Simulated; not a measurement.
# V/MgO/Au, plane by plane

A film of MgO between V and Au, with empty space beyond the electrodes. The atoms were relaxed with PBE.

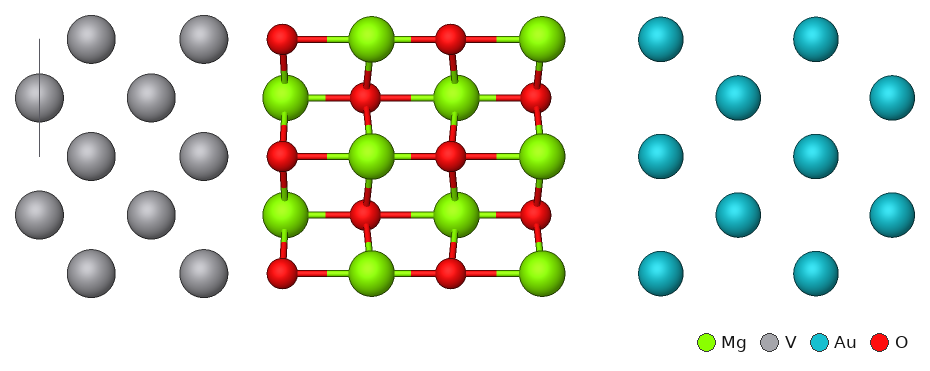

MgO has the rock-salt structure here. Left to right the picture shows four planes of V, four planes that hold Mg and O, and four planes of Au. From its first to its last plane the MgO film measures 6.54 Å. Next to it the electrodes' nearest planes stand 2.06 Å away on the left and 3.13 Å on the right. The film's planes are no longer flat: the atoms of one plane differ in height by up to 0.17 Å. To share one net in the plane, the materials are stretched (+) or compressed (−) along the interface: V by +0.8 % and Au by +2.2 %.

| plane | atoms | distance to the next (Å) |
| --- | --- | --- |
| 1 | 1 V | 1.33 |
| 2 | 1 V | 1.54 |
| 3 | 1 V | 1.35 |
| 4 | 1 V | 2.06 |
| 5 | 1 O and 1 Mg | 2.17 |
| 6 | 1 O and 1 Mg | 2.18 |
| 7 | 1 O and 1 Mg | 2.19 |
| 8 | 1 O and 1 Mg | 3.13 |
| 9 | 1 Au | 1.99 |
| 10 | 1 Au | 1.99 |
| 11 | 1 Au | 1.96 |
| 12 | 1 Au |  |

Run time: 82 s on 4 threads of Arm Neoverse V2, shared host (relaxation of atoms, PBE, MgVAuO, 16 atoms, k-mesh 8×8×1, cutoff 420 eV).
